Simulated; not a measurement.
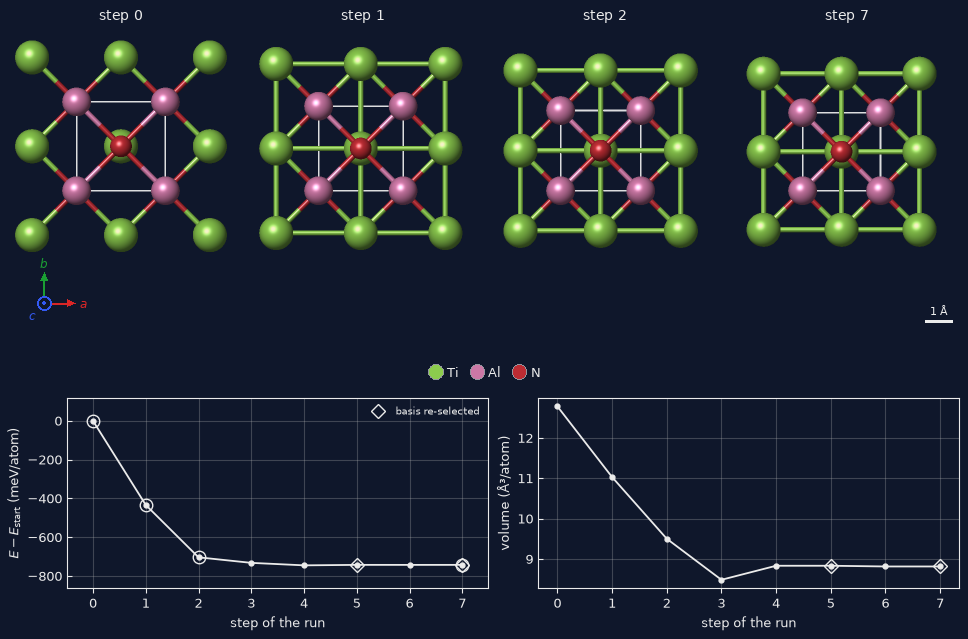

Frames of a relaxation of a crystal of TiAl3N4 (a generated structure, set up in P4/mmm) (coarse preliminary run), marked on the history of the run. The picture is a ball-and-stick view of the cell of the calculation, seen along the c axis.

Theory: DFT PBE, scalar-relativistic, plane waves, PAW. Set-up: plane-wave cutoff 420 eV; k-point mesh 6 × 6 × 2; occupations gaussian; smearing width 0.1 eV; collinear spin; cell and atoms relaxed; force threshold 0.04 eV/Å; at most 70 steps.

**What happens along the run?**

The energy falls by 742 meV per atom in 5 accepted moves (7 points after the start). Largest force component: 0.3 eV/Å at the start, 0.0074 eV/Å at the end. Pressure: −41.91 GPa at the start and 0.01 GPa at the end. At 2 points the geometry stayed and the basis and grid were re-selected for the new cell (energy shift of 2.5 meV per atom at most each time). The largest moves relative to the cell, 0.078 Å, are those of N atoms. By element the largest moves are N 0.078 Å, Al 0.057 Å. Ti stays in place. The drawn cell changes as follows: a = b 3.307 → 2.902 Å (−12.2 %), c 9.353 → 8.377 Å (−10.4 %); the volume changes by −31.0 %. Near-neighbour distances that change, for instance: Ti–Ti 3.307 → 2.902 Å, Al–N 2.338 → 2.016 Å, Al–N 2.338 → 2.037 Å, N–Ti 2.338 → 2.052 Å. The space group stays P4/mmm (No. 123). The program noted that the starting moments weren't kept. From step 0 to 1: volume −13.7 %, energy −433 meV per atom. From step 1 to 2: N atoms move most (0.04 Å), volume −13.8 %, energy −270 meV per atom. From step 2 to 7: Al atoms move most (0.04 Å), volume −7.2 %, energy −39.0 meV per atom.

```tsv
step	E − E(0), meV/atom	largest force component, eV/Å	pressure, GPa	volume, Å³/atom	note
0	0.00	0.2962	-41.91	12.783	
1	-433.45	0.6359	-34.90	11.032	
2	-703.26	0.3689	-16.01	9.504	
3	-731.81	0.3681	11.48	8.487	
4	-744.67	0.0289	0.04	8.835	
5	-742.21	0.0299	-0.47	8.835	same geometry, new basis
6	-742.30	0.0073	0.02	8.817	
7	-742.24	0.0074	0.01	8.817	same geometry, new basis
```

Time and hardware: the PBE cell relaxation behind this (8 atoms in its input) took 27 s on one thread of AMD EPYC 9R45 (Zen 5), with a peak memory of 0.48 GiB. The command was `dft run input.yaml --threads 1 --pin off --max-ram 2560MiB --backend cpu --events-out ev --progress --plain --runs-dir out`. The host was shared, so the time is rough. The program was a development build.
